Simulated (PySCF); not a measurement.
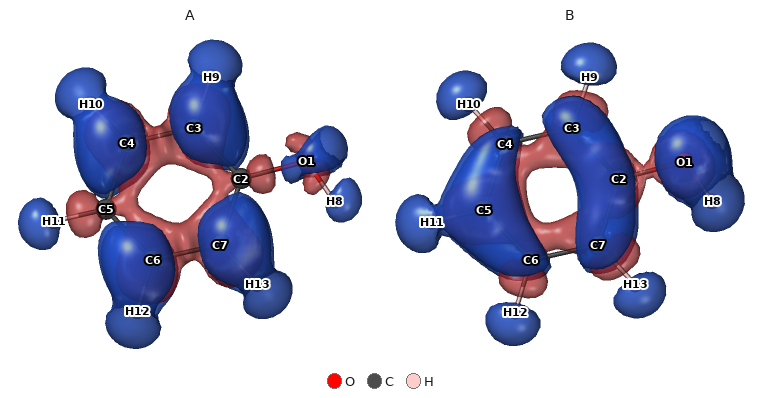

Figure 1: C$_{6}$H$_{6}$O, SMILES `Oc1ccccc1`. The two Fukui functions at ±0.015 e/Å³ (blue positive, red negative).

Level of theory: LDA (SVWN)/def2-SVP (PySCF), at a geometry from GFN2-xTB. No frequency check shows the geometry to be a minimum.

Geometry (Å), atoms numbered from 1:

```
O1      -2.2941   -0.1141    0.0000
C2      -0.9351   -0.0341    0.0000
C3      -0.2060   -1.2193    0.0000
C4       1.1742   -1.1769    0.0000
C5       1.8403    0.0382    0.0000
C6       1.1151    1.2164    0.0000
C7      -0.2681    1.1848    0.0000
H8      -2.6731    0.7731    0.0000
H9      -0.7403   -2.1560    0.0000
H10      1.7345   -2.1000    0.0000
H11      2.9192    0.0662    0.0000
H12      1.6251    2.1686    0.0000
H13     -0.8353    2.1071    0.0000
```

> Which panel is f⁻ (electron removed) and which f⁺ (electron added)?

A is f⁺, B is f⁻. f⁻ (Hirshfeld-condensed) is largest on O1 (0.15), C5 (0.14) and C2 (0.09); the vertical ionisation energy is 8.56 eV. f⁺ (Hirshfeld-condensed) is largest on C6 (0.12), C4 (0.12) and C3 (0.12); the vertical electron affinity is −1.79 eV (the stability of the anion's solution wasn't checked; negative, but this basis has no diffuse functions, so it doesn't show that the anion is unbound).

> What chemical potential and hardness follow from the two energies?

μ = −(I + A)/2 = −3.38 eV and η = I − A = 10.36 eV.

Cost: the PySCF run behind this (13 atoms in its input) took 2.3 min (wall time) on one thread of AMD EPYC 9R45 (Zen 5). The host was shared, so the time is rough.
